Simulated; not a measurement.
# K on Ir(111): the work function

The potential energy of an electron, averaged over planes parallel to the surface, for a clean slab of Ir(111) and one with K on its upper face (PBE). Zero is each slab's Fermi level.

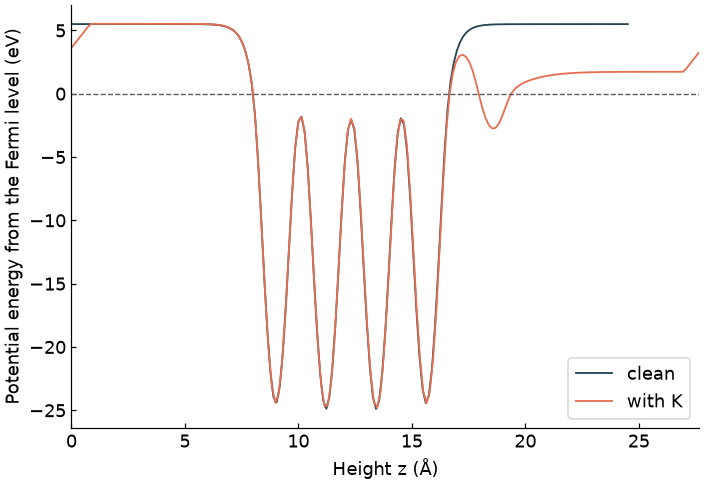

There is one K atom to 25.5 Å² of surface. K lowers the work function of the covered face from 5.49 to 1.72 eV; the bare lower face of the same slab stays at 5.51 eV. A drop means that the layer carries a dipole with its positive end outwards, of 0.53 e Å for each adsorbate. The slopes at the cell's edges are the counter-step of the dipole correction.

Unless a measurement is named, the values are calculated.

Measured cost of the runs behind these results (PBE, cutoff 420 eV), all on 4 threads of Arm Neoverse N1, shared host:

| run | formula | atoms | k-mesh | wall time |
| --- | --- | --- | --- | --- |
| relaxation of atoms | Ir | 4 | 12×12×1 | 16 s |
| relaxation of atoms and DOS | KIr16 | 17 | 6×6×1 | 4.2 min |
